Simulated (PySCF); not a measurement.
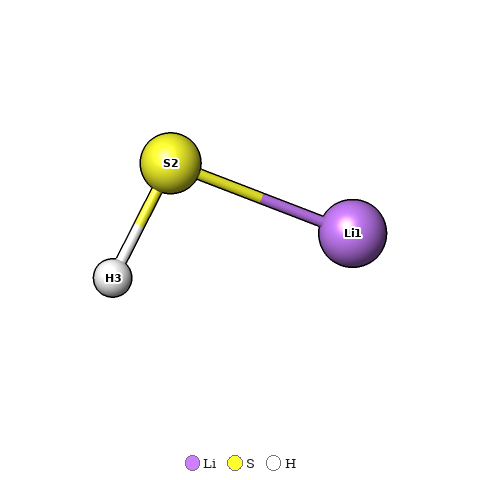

The molecule: LiHS, SMILES [Li][SH], singlet.

Kohn-Sham orbital energies near the frontier, CAM-B3LYP/def2-SVPD (IEF-PCM water) with PySCF, at a PBE0-D3(BJ)/def2-SVP geometry (no frequency check); empty levels in grey, levels within 0.03 eV side by side.

Where do the frontier orbitals lie?

HOMO at −7.77 eV, LUMO at 0.04 eV, 7.81 eV apart.

How far below the HOMO does the next level lie?

0.57 eV.

List the levels with the atoms that carry most of them (a dash for levels above zero or within 0.03 eV of another, where shares mean little).

| orbital | energy (eV) | Löwdin shares |
| --- | --- | --- |
| LUMO+1 | 1.04 | – |
| LUMO | 0.04 | – |
| HOMO | −7.77 | S2 87 %, H3 9 %, Li1 4 % |
| HOMO−1 | −8.33 | S2 84 %, H3 8 %, Li1 8 % |
| HOMO−2 | −11.38 | S2 70 %, H3 27 % |

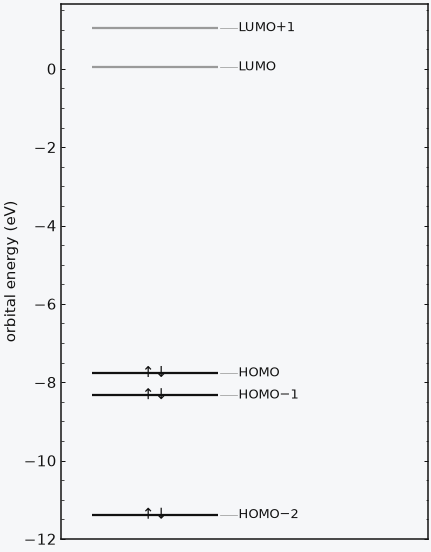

Caveats: empty levels above zero depend strongly on the basis.

Time and hardware: the TDDFT CAM-B3LYP/def2-SVPD run behind this (3 atoms in its input) took 1.4 s (wall time) on one thread (processor not recorded).
